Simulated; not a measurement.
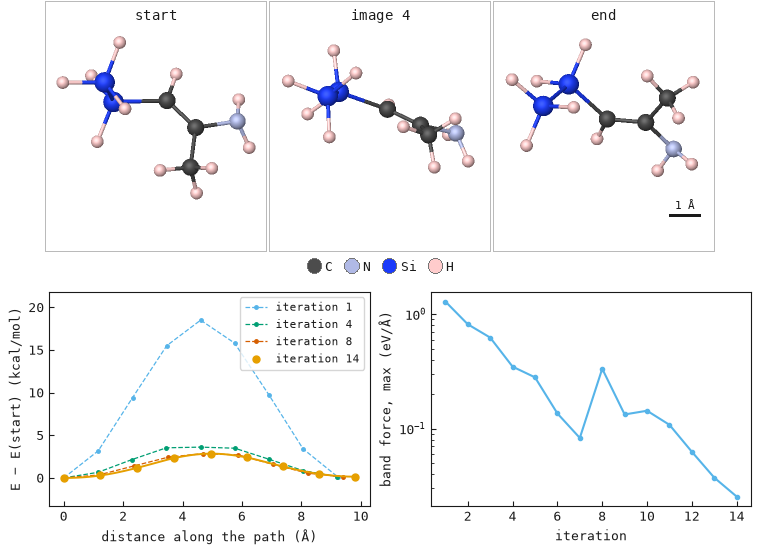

NEB run on C₃H₁₁NSi₂. Images are numbered from 0 (start) to 8 (end). The plot follows the band through its iterations. A ball-and-stick model, seen from a free direction.

Level of theory: RHF/STO-3G. Set-up: 7 movable images; climbing image; force threshold 0.03 eV/Å; iteration limit 60; starting path by image-dependent pair potential.

> Did the band converge, and can the barrier be trusted?

The result is final at these settings. The band converged in 14 iterations. The largest component of the band force went from 1.3 to 0.025 eV/Å. The climbing image converged on the top of the path. Its vibrational analysis gives one imaginary mode (56i cm⁻¹), as a transition state must have. The first iteration put the highest image at 18.49 kcal/mol. The highest point, image 4, lies 2.84 kcal/mol above the start and 2.70 kcal/mol above the end; the end is at +0.14 kcal/mol relative to the start.

Limits of the set-up: STO-3G is a minimal basis, so the numbers are rough.

The run took roughly 2.8 core-minutes on a shared host.
